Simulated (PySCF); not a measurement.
# MoS2²⁺: spin, charge, geometry and surroundings

Aim: change spin, charge, geometry, field or solvent of MoS2²⁺, one at a time, and compare with the base run.

Method: method and basis as typed in the scripts; program: PySCF 2.14.0.

4 further runs of the same task are left out: 4 that didn't finish.

## Step 1: Where the work starts

MoS2²⁺: 3 atoms, charge 2, spin multiplicity 1.

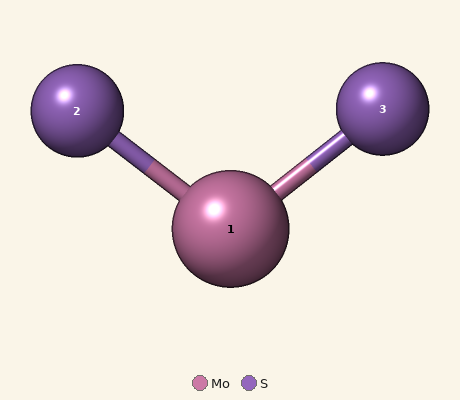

The starting geometry (molybdenum pink, sulfur purple); atoms are numbered from 1 in the order of the file.

Geometry (Å):

```xyz
3
MoS2
Mo    0.0000    0.0000   -0.4945
S     1.6072    0.0000    0.7590
S    -1.6072    0.0000    0.7590
```

## Step 2: Base script

input.py

```python
from pyscf import gto, dft

mol = gto.M(
    atom='Mo 0 0 -0.4945; S 1.6072 0 0.759; S -1.6072 0 0.759',
    basis='crenbl',
    ecp={'Mo': 'crenbl', 'S': 'crenbl'},
    charge=2,
    spin=0,
    verbose=3,
)
mf = dft.UKS(mol, xc='olyp')
mf.level_shift = 0.3
mf = mf.newton()
mf.kernel()
mf.mulliken_pop()
mf.dip_moment()
print('orbital energies (hartree):', [e[max(0, n-3):n+3].round(4) for e, n in zip(mf.mo_energy, mol.nelec)])
```

On the command line:

```sh
OMP_NUM_THREADS=1 python input.py
```

Standard output:

```text
converged SCF energy = -87.5339080273836  <S^2> = 9.9365849e-11  2S+1 = 1
 ** Mulliken pop       alpha | beta **
pop of  0 Mo 4s       -0.44585 | -0.44585
pop of  0 Mo 5s        1.02175 | 1.02175
pop of  0 Mo 6s        0.44140 | 0.44140
pop of  0 Mo 7s        0.08699 | 0.08699
pop of  0 Mo 8s       -0.02318 | -0.02318
pop of  0 Mo 4px      -0.04643 | -0.04643
pop of  0 Mo 4py      -0.04551 | -0.04551
pop of  0 Mo 4pz      -0.04584 | -0.04584
pop of  0 Mo 5px       0.68488 | 0.68488
pop of  0 Mo 5py       0.67881 | 0.67881
pop of  0 Mo 5pz       0.67993 | 0.67993
pop of  0 Mo 6px       0.37972 | 0.37972
pop of  0 Mo 6py       0.36853 | 0.36853
pop of  0 Mo 6pz       0.37596 | 0.37596
pop of  0 Mo 7px       0.00135 | 0.00135
pop of  0 Mo 7py       0.03733 | 0.03733
pop of  0 Mo 7pz       0.02508 | 0.02508
pop of  0 Mo 8px       0.00143 | 0.00143
pop of  0 Mo 8py      -0.00494 | -0.00494
pop of  0 Mo 8pz      -0.00152 | -0.00152
pop of  0 Mo 4dxy      0.03855 | 0.03855
pop of  0 Mo 4dyz      0.03290 | 0.03290
pop of  0 Mo 4dz^2     0.03119 | 0.03119
pop of  0 Mo 4dxz      0.04235 | 0.04235
pop of  0 Mo 4dx2-y2    0.03122 | 0.03122
pop of  0 Mo 5dxy      0.13383 | 0.13383
pop of  0 Mo 5dyz      0.11862 | 0.11862
pop of  0 Mo 5dz^2     0.10778 | 0.10778
pop of  0 Mo 5dxz      0.14633 | 0.14633
pop of  0 Mo 5dx2-y2    0.11245 | 0.11245
pop of  0 Mo 6dxy      0.25979 | 0.25979
pop of  0 Mo 6dyz      0.21567 | 0.21567
pop of  0 Mo 6dz^2     0.21545 | 0.21545
pop of  0 Mo 6dxz      0.31316 | 0.31316
pop of  0 Mo 6dx2-y2    0.21324 | 0.21324
pop of  0 Mo 7dxy      0.10573 | 0.10573
pop of  0 Mo 7dyz      0.09236 | 0.09236
pop of  0 Mo 7dz^2     0.11371 | 0.11371
pop of  0 Mo 7dxz      0.01580 | 0.01580
pop of  0 Mo 7dx2-y2    0.03631 | 0.03631
pop of  1 S 3s       -0.00003 | -0.00003
pop of  1 S 4s       -0.12256 | -0.12256
pop of  1 S 5s        0.68972 | 0.68972
pop of  1 S 6s        0.46533 | 0.46533
pop of  1 S 3px      -0.00019 | -0.00019
pop of  1 S 3py      -0.00014 | -0.00014
pop of  1 S 3pz      -0.00023 | -0.00023
pop of  1 S 4px      -0.00398 | -0.00398
pop of  1 S 4py      -0.00322 | -0.00322
pop of  1 S 4pz      -0.00465 | -0.00465
pop of  1 S 5px       0.35692 | 0.35692
pop of  1 S 5py       0.28492 | 0.28492
pop of  1 S 5pz       0.41557 | 0.41557
pop of  1 S 6px       0.17390 | 0.17390
pop of  1 S 6py       0.20262 | 0.20262
pop of  1 S 6pz       0.27285 | 0.27285
pop of  2 S 3s       -0.00003 | -0.00003
pop of  2 S 4s       -0.12256 | -0.12256
pop of  2 S 5s        0.68972 | 0.68972
pop of  2 S 6s        0.46533 | 0.46533
pop of  2 S 3px      -0.00019 | -0.00019
pop of  2 S 3py      -0.00014 | -0.00014
pop of  2 S 3pz      -0.00023 | -0.00023
pop of  2 S 4px      -0.00398 | -0.00398
pop of  2 S 4py      -0.00322 | -0.00322
pop of  2 S 4pz      -0.00465 | -0.00465
pop of  2 S 5px       0.35692 | 0.35692
pop of  2 S 5py       0.28492 | 0.28492
pop of  2 S 5pz       0.41557 | 0.41557
pop of  2 S 6px       0.17390 | 0.17390
pop of  2 S 6py       0.20262 | 0.20262
pop of  2 S 6pz       0.27285 | 0.27285
In total            12.00000 | 12.00000
 ** Mulliken atomic charges   ( Nelec_alpha | Nelec_beta ) **
charge of  0Mo =      0.90733  (     6.54633      6.54634 )
charge of  1S =      0.54633  (     2.72683      2.72683 )
charge of  2S =      0.54633  (     2.72684      2.72683 )

WARN: System has nonzero charge 2; the dipole moment is origin-dependent.
Location of origin: [0. 0. 0.]

Dipole moment(X, Y, Z, Debye):  0.00000,  0.00000, -1.41400
orbital energies (hartree): [array([-0.7612, -0.7579, -0.6776, -0.6596, -0.6362, -0.6039]), array([-0.7612, -0.7579, -0.6776, -0.6596, -0.6362, -0.6039])]
```

Run time: 39 s. Hardware: 1 thread of Arm Neoverse N1, shared host; peak memory 0.39 GiB.

In short: E(SCF) = -87.533908 Eh.

The dipole of an ion depends on the origin.

## Step 3: Charge +4

Run 1 changes charge: 2 → 4.

Changes to input.py since step 2:

```diff
@@ -6,3 +6,3 @@
     ecp={'Mo': 'crenbl', 'S': 'crenbl'},
-    charge=2,
+    charge=4,
     spin=0,
```

On the command line:

```sh
OMP_NUM_THREADS=1 python input.py
```

Standard output:

```text
converged SCF energy = -85.638123034527  <S^2> = 2.2592417e-10  2S+1 = 1
 ** Mulliken pop       alpha | beta **
pop of  0 Mo 4s       -0.44867 | -0.44868
pop of  0 Mo 5s        1.03010 | 1.03010
pop of  0 Mo 6s        0.44131 | 0.44131
pop of  0 Mo 7s        0.07642 | 0.07642
pop of  0 Mo 8s       -0.02233 | -0.02233
pop of  0 Mo 4px      -0.04618 | -0.04618
pop of  0 Mo 4py      -0.04625 | -0.04625
pop of  0 Mo 4pz      -0.04675 | -0.04675
pop of  0 Mo 5px       0.68346 | 0.68346
pop of  0 Mo 5py       0.68976 | 0.68976
pop of  0 Mo 5pz       0.69204 | 0.69204
pop of  0 Mo 6px       0.37996 | 0.37996
pop of  0 Mo 6py       0.36135 | 0.36135
pop of  0 Mo 6pz       0.37136 | 0.37136
pop of  0 Mo 7px      -0.03380 | -0.03380
pop of  0 Mo 7py       0.03283 | 0.03283
pop of  0 Mo 7pz       0.02882 | 0.02882
pop of  0 Mo 8px       0.00065 | 0.00065
pop of  0 Mo 8py      -0.00615 | -0.00615
pop of  0 Mo 8pz      -0.00361 | -0.00361
pop of  0 Mo 4dxy      0.03982 | 0.03982
pop of  0 Mo 4dyz      0.03218 | 0.03218
pop of  0 Mo 4dz^2     0.02768 | 0.02768
pop of  0 Mo 4dxz      0.04141 | 0.04141
pop of  0 Mo 4dx2-y2    0.02989 | 0.02988
pop of  0 Mo 5dxy      0.13503 | 0.13503
pop of  0 Mo 5dyz      0.11361 | 0.11361
pop of  0 Mo 5dz^2     0.09330 | 0.09330
pop of  0 Mo 5dxz      0.14320 | 0.14319
pop of  0 Mo 5dx2-y2    0.10617 | 0.10617
pop of  0 Mo 6dxy      0.26233 | 0.26233
pop of  0 Mo 6dyz      0.20614 | 0.20614
pop of  0 Mo 6dz^2     0.19345 | 0.19344
pop of  0 Mo 6dxz      0.30467 | 0.30467
pop of  0 Mo 6dx2-y2    0.20672 | 0.20672
pop of  0 Mo 7dxy      0.07507 | 0.07507
pop of  0 Mo 7dyz      0.06930 | 0.06931
pop of  0 Mo 7dz^2     0.09464 | 0.09464
pop of  0 Mo 7dxz     -0.01088 | -0.01088
pop of  0 Mo 7dx2-y2    0.02461 | 0.02461
pop of  1 S 3s       -0.00003 | -0.00003
pop of  1 S 4s       -0.13414 | -0.13414
pop of  1 S 5s        0.77623 | 0.77623
pop of  1 S 6s        0.40420 | 0.40420
pop of  1 S 3px      -0.00019 | -0.00019
pop of  1 S 3py      -0.00018 | -0.00018
pop of  1 S 3pz      -0.00012 | -0.00012
pop of  1 S 4px      -0.00397 | -0.00397
pop of  1 S 4py      -0.00390 | -0.00390
pop of  1 S 4pz      -0.00263 | -0.00263
pop of  1 S 5px       0.35846 | 0.35846
pop of  1 S 5py       0.34628 | 0.34628
pop of  1 S 5pz       0.23421 | 0.23422
pop of  1 S 6px       0.11560 | 0.11560
pop of  1 S 6py       0.17530 | 0.17530
pop of  1 S 6pz       0.07357 | 0.07357
pop of  2 S 3s       -0.00003 | -0.00003
pop of  2 S 4s       -0.13414 | -0.13414
pop of  2 S 5s        0.77623 | 0.77623
pop of  2 S 6s        0.40420 | 0.40420
pop of  2 S 3px      -0.00019 | -0.00019
pop of  2 S 3py      -0.00018 | -0.00018
pop of  2 S 3pz      -0.00012 | -0.00012
pop of  2 S 4px      -0.00397 | -0.00397
pop of  2 S 4py      -0.00390 | -0.00390
pop of  2 S 4pz      -0.00263 | -0.00263
pop of  2 S 5px       0.35846 | 0.35846
pop of  2 S 5py       0.34628 | 0.34628
pop of  2 S 5pz       0.23421 | 0.23422
pop of  2 S 6px       0.11560 | 0.11560
pop of  2 S 6py       0.17530 | 0.17530
pop of  2 S 6pz       0.07357 | 0.07357
In total            11.00000 | 11.00000
 ** Mulliken atomic charges   ( Nelec_alpha | Nelec_beta ) **
charge of  0Mo =      1.35474  (     6.32263      6.32263 )
charge of  1S =      1.32263  (     2.33868      2.33869 )
charge of  2S =      1.32263  (     2.33868      2.33869 )

WARN: System has nonzero charge 4; the dipole moment is origin-dependent.
Location of origin: [0. 0. 0.]

Dipole moment(X, Y, Z, Debye): -0.00000,  0.00000,  3.21491
orbital energies (hartree): [array([-1.2859, -1.2794, -1.276 , -1.2239, -1.1556, -1.1423]), array([-1.2859, -1.2794, -1.276 , -1.2239, -1.1556, -1.1423])]
```

It took 31 s on 1 thread of Arm Neoverse N1, shared host.

Result: E(SCF) = -85.638123 Eh (+51.5869 eV from the base).

## Step 4: Triplet

Run 2 changes spin (2S): 0 → 2.

Changes to input.py since step 2:

```diff
@@ -7,3 +7,3 @@
     charge=2,
-    spin=0,
+    spin=2,
     verbose=3,
```

On the command line:

```sh
OMP_NUM_THREADS=1 python input.py
```

Standard output:

```text
converged SCF energy = -87.5177968047342  <S^2> = 2.0066361  2S+1 = 3.0044208
 ** Mulliken pop       alpha | beta **
pop of  0 Mo 4s       -0.46334 | -0.45179
pop of  0 Mo 5s        1.05437 | 1.03454
pop of  0 Mo 6s        0.43239 | 0.43907
pop of  0 Mo 7s        0.24081 | 0.11272
pop of  0 Mo 8s       -0.02825 | -0.02469
pop of  0 Mo 4px      -0.04627 | -0.04550
pop of  0 Mo 4py      -0.04513 | -0.04593
pop of  0 Mo 4pz      -0.04609 | -0.04580
pop of  0 Mo 5px       0.68257 | 0.67398
pop of  0 Mo 5py       0.67319 | 0.68640
pop of  0 Mo 5pz       0.68235 | 0.67867
pop of  0 Mo 6px       0.38044 | 0.38310
pop of  0 Mo 6py       0.37370 | 0.36082
pop of  0 Mo 6pz       0.37384 | 0.37742
pop of  0 Mo 7px      -0.01837 | -0.02560
pop of  0 Mo 7py       0.04148 | 0.03635
pop of  0 Mo 7pz       0.02545 | 0.02742
pop of  0 Mo 8px       0.00196 | 0.00281
pop of  0 Mo 8py      -0.00578 | -0.00462
pop of  0 Mo 8pz      -0.00155 | -0.00122
pop of  0 Mo 4dxy      0.03363 | 0.03116
pop of  0 Mo 4dyz      0.02483 | 0.02349
pop of  0 Mo 4dz^2     0.04864 | 0.02535
pop of  0 Mo 4dxz      0.03981 | 0.03945
pop of  0 Mo 4dx2-y2    0.06029 | 0.02346
pop of  0 Mo 5dxy      0.11305 | 0.10829
pop of  0 Mo 5dyz      0.08785 | 0.08451
pop of  0 Mo 5dz^2     0.17021 | 0.08636
pop of  0 Mo 5dxz      0.13996 | 0.13804
pop of  0 Mo 5dx2-y2    0.20879 | 0.08147
pop of  0 Mo 6dxy      0.23497 | 0.21425
pop of  0 Mo 6dyz      0.16967 | 0.15876
pop of  0 Mo 6dz^2     0.30187 | 0.18392
pop of  0 Mo 6dxz      0.29829 | 0.30085
pop of  0 Mo 6dx2-y2    0.37765 | 0.17298
pop of  0 Mo 7dxy      0.09776 | 0.09491
pop of  0 Mo 7dyz      0.07840 | 0.07650
pop of  0 Mo 7dz^2     0.12790 | 0.10945
pop of  0 Mo 7dxz      0.00816 | 0.00676
pop of  0 Mo 7dx2-y2    0.09539 | 0.03228
pop of  1 S 3s       -0.00003 | -0.00003
pop of  1 S 4s       -0.12476 | -0.12326
pop of  1 S 5s        0.70405 | 0.69582
pop of  1 S 6s        0.46663 | 0.45885
pop of  1 S 3px      -0.00022 | -0.00018
pop of  1 S 3py      -0.00017 | -0.00018
pop of  1 S 3pz      -0.00025 | -0.00010
pop of  1 S 4px      -0.00469 | -0.00378
pop of  1 S 4py      -0.00375 | -0.00386
pop of  1 S 4pz      -0.00519 | -0.00223
pop of  1 S 5px       0.41812 | 0.34202
pop of  1 S 5py       0.33267 | 0.34377
pop of  1 S 5pz       0.45556 | 0.20046
pop of  1 S 6px       0.23177 | 0.17076
pop of  1 S 6py       0.23243 | 0.24783
pop of  1 S 6pz       0.28537 | 0.09393
pop of  2 S 3s       -0.00003 | -0.00003
pop of  2 S 4s       -0.12476 | -0.12326
pop of  2 S 5s        0.70405 | 0.69582
pop of  2 S 6s        0.46663 | 0.45885
pop of  2 S 3px      -0.00022 | -0.00018
pop of  2 S 3py      -0.00017 | -0.00018
pop of  2 S 3pz      -0.00025 | -0.00010
pop of  2 S 4px      -0.00469 | -0.00378
pop of  2 S 4py      -0.00375 | -0.00386
pop of  2 S 4pz      -0.00519 | -0.00223
pop of  2 S 5px       0.41812 | 0.34202
pop of  2 S 5py       0.33267 | 0.34377
pop of  2 S 5pz       0.45556 | 0.20046
pop of  2 S 6px       0.23177 | 0.17076
pop of  2 S 6py       0.23243 | 0.24783
pop of  2 S 6pz       0.28537 | 0.09393
In total            13.00000 | 11.00000
 ** Mulliken atomic charges   ( Nelec_alpha | Nelec_beta ) **
charge of  0Mo =      0.81471  (     7.02493      6.16036 )
charge of  1S =      0.59264  (     2.98754      2.41982 )
charge of  2S =      0.59264  (     2.98754      2.41982 )

WARN: System has nonzero charge 2; the dipole moment is origin-dependent.
Location of origin: [0. 0. 0.]

Dipole moment(X, Y, Z, Debye):  0.00000,  0.00000, -0.84604
orbital energies (hartree): [array([-0.7608, -0.7214, -0.6646, -0.6281, -0.6091, -0.6045]), array([-0.7558, -0.7513, -0.7481, -0.6818, -0.6154, -0.6071])]
```

It took 37 s on 1 thread of Arm Neoverse N1, shared host.

This run: E(SCF) = -87.517797 Eh (+0.4384 eV from the base), ⟨S²⟩ = 2.007.

This is not the lowest spin state: the same input with spin=0 ends 0.44 eV lower. No search for the lowest state was made; open d or f shells can end in a higher solution.

## Step 5: All runs together

| run | E(SCF) (hartree) | from base (eV) |
| --- | --- | --- |
| base | -87.533908 | 0 |
| charge +4 | -85.638123 | +51.5869 |
| triplet | -87.517797 | +0.4384 |

What this shows: The triplet solution found lies 0.44 eV above the base singlet at this geometry and level.
